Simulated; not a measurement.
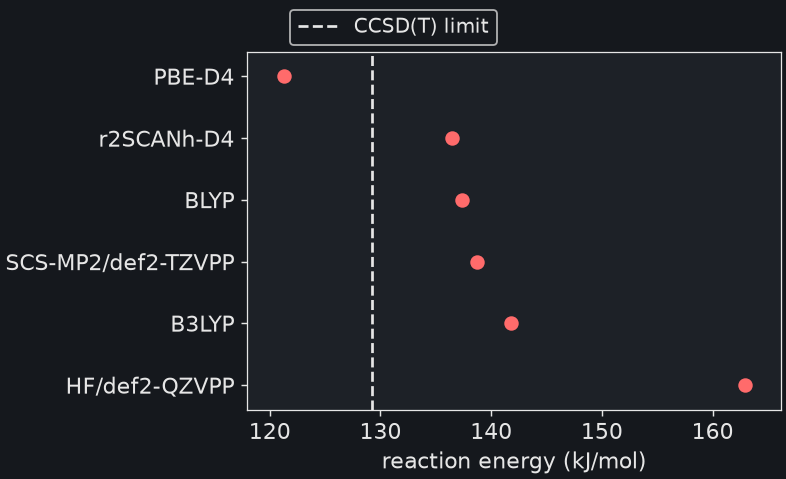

Electronic reaction energy of BH₃SO₂ (OB(O)S) + CH₆BN (BNC) → CH₇B₂NOS (CNBB(O)S) + H₂O (O) (SMILES in brackets) at several levels (functionals in def2-TZVPP unless a basis is named), isolated molecules at PBE0-D4 triple-zeta geometries, minima by their frequencies, no zero-point or thermal terms. The line is frozen-core CCSD(T) at the basis limit (MP2 extrapolated from triple and quadruple zeta, plus CCSD(T) less MP2 in a smaller set). No dispersion term is added to BLYP and B3LYP. The distance of SCS-MP2/def2-TZVPP to the limit includes basis error.

Which level comes closest to the line (CCSD(T) limit), and which misses most?

Answer. Closest r2SCANh-D4 (136.5 kJ/mol), against 129.2 kJ/mol; farthest HF/def2-QZVPP (162.9 kJ/mol).

Give the values.

Answer.
```tsv
level	kJ/mol	less CCSD(T) limit
PBE-D4	121.3	−8.0
r2SCANh-D4	136.5	7.2
BLYP	137.4	8.1
SCS-MP2/def2-TZVPP	138.8	9.5
B3LYP	141.8	12.6
HF/def2-QZVPP	162.9	33.6
CCSD(T) limit	129.2	0.0
```

Note: one conformer of each flexible molecule.
